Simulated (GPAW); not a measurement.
# Eigenchannels: Al chain with one Cl atom in line

The transmission of an Al chain with one Cl atom in line is taken apart here into eigenchannels, independent ways through the junction (PBE in GPAW, DZP basis). They are numbered by size at each energy, so that one number can stand for different waves at different energies. The atoms stand where they were built, without relaxation. Both spins are treated alike.

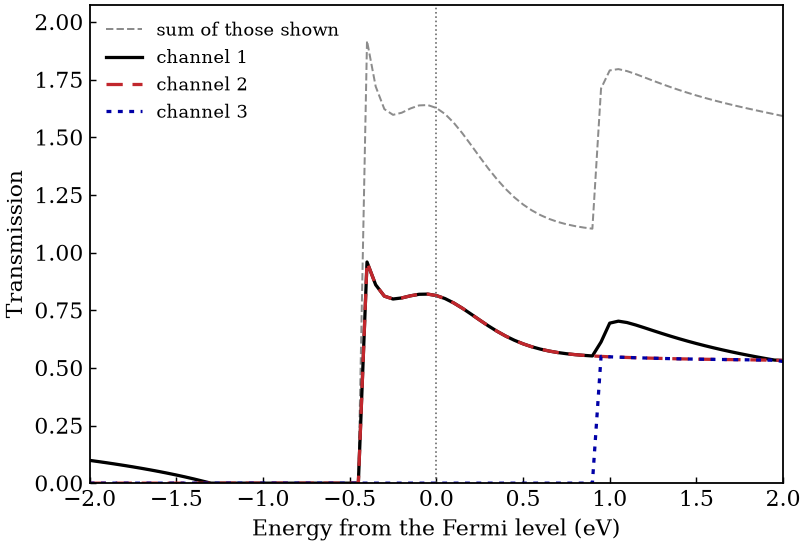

At the Fermi level channel 1, channel 2 and channel 3 pass 0.81, 0.81 and 0.00 of an electron wave for each spin. In this window channel 2 passes more than a tenth only from −0.40 eV on. The leads are straight, evenly spaced chains, which a free chain of such atoms needn't be.

Unless a measurement is named, the values are calculated.

The run (GPAW, transmission, PBE, LCAO, Al12Cl, 13 atoms, k-mesh 1×1×3, basis dzp, transverse mesh 1×1) took 39 s on 2 threads of Arm Neoverse V2, shared host.
